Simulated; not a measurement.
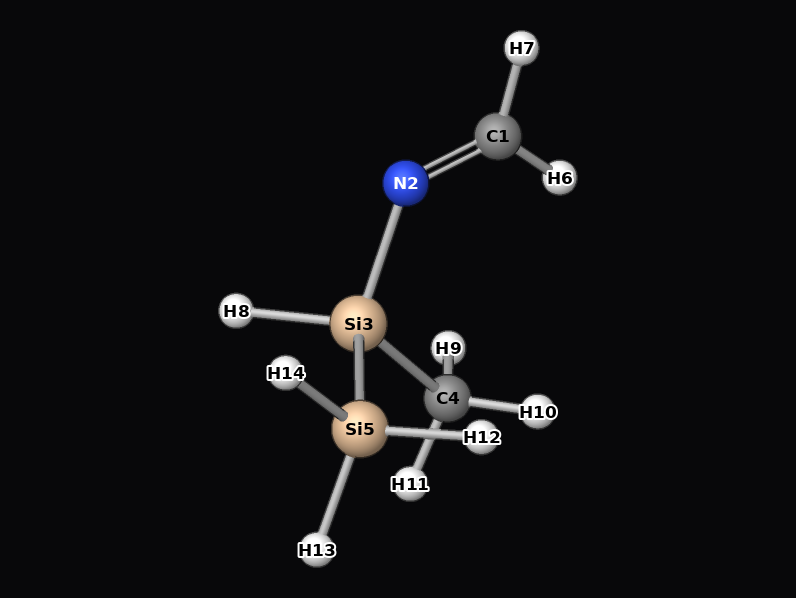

The questions are on Mulliken charges. Computed geometry: PBE0-D4/def2-TZVP optimisation. No frequency run is at hand to confirm it as a minimum. Level of theory: RKS PBE0-D4/def2-TZVP.

Give the Mulliken charges atom by atom.

| atom | value (e) |
| --- | --- |
| C1 | −0.12 |
| N2 | −0.27 |
| Si3 | 0.31 |
| C4 | −0.53 |
| Si5 | 0.01 |
| H6 | 0.10 |
| H7 | 0.12 |
| H8 | −0.03 |
| H9 | 0.15 |
| H10 | 0.15 |
| H11 | 0.15 |
| H12 | −0.02 |
| H13 | −0.02 |
| H14 | −0.01 |

Mulliken values depend strongly on the basis set and can even reverse the polarity of a bond.

Time and hardware: the PBE0-D4/def2-TZVP relaxation behind this (14 atoms in its input) took 65 s of wall time on 4 threads of Arm Neoverse N1. The host was shared, so the time is rough. The program was a development build.
